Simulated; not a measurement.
System: AgHgF$_{3}$.

```
Ag Hg F
1.0
     3.52250    0.00000    0.00000
     0.00000   10.23369    0.00000
     0.00000    0.00000    7.99734
Ag Hg F
4 4 12
Direct
  0.00000 0.76461 0.25000
  0.50000 0.26461 0.25000
  0.00000 0.23539 0.75000
  0.50000 0.73539 0.75000
  0.00000 0.00000 0.50000
  0.50000 0.50000 0.50000
  0.00000 0.00000 0.00000
  0.50000 0.50000 0.00000
  0.00000 0.10257 0.25000
  0.50000 0.60257 0.25000
  0.00000 0.89743 0.75000
  0.50000 0.39743 0.75000
  0.00000 0.64133 0.55947
  0.50000 0.14133 0.55947
  0.00000 0.35867 0.44053
  0.50000 0.85867 0.44053
  0.00000 0.64133 0.94053
  0.50000 0.14133 0.94053
  0.00000 0.35867 0.05947
  0.50000 0.85867 0.05947
```

Space group Cmcm; a cell that goes back to a database of computed crystals (as listed there, or changed since), not necessarily the ambient phase; started from the NaFeF3-63 prototype, which need not be the ambient phase.

The calculation used DFT, r2SCAN+rVV10, plane waves, PAW.

Question: What will maps of the valence pseudo-density and electron localisation function show?

Answer: Hg–F (2.26 Å): the density is about 0.48 e/Å³ at the midpoint; the ELF is about 0.10 at the midpoint; no localised pair shows between them.

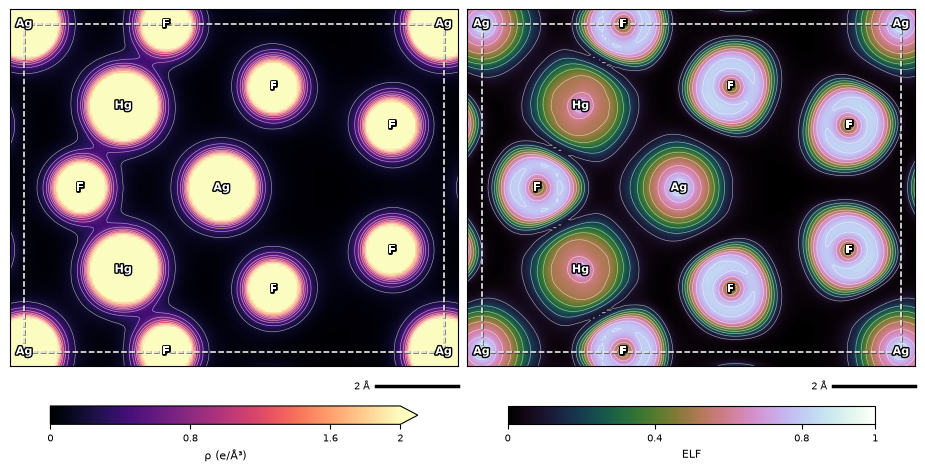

Computed valence pseudo-density and electron localisation function on the (100) plane of the conventional cell, in this order. 

In a PAW calculation such maps are meaningful between the atoms, not at the nuclei.

The r2SCAN+rVV10 relaxation behind this (10 atoms in its input) took 1.9 min of wall time on 4 threads of Arm Neoverse V2, with a peak memory of 1.6 GiB. Command: `dft run input.yaml --threads 4 --pin off --max-ram 4608MiB --backend cpu --events-out ev --progress --plain --runs-dir out`. The host was shared with other jobs. The program was a development build.
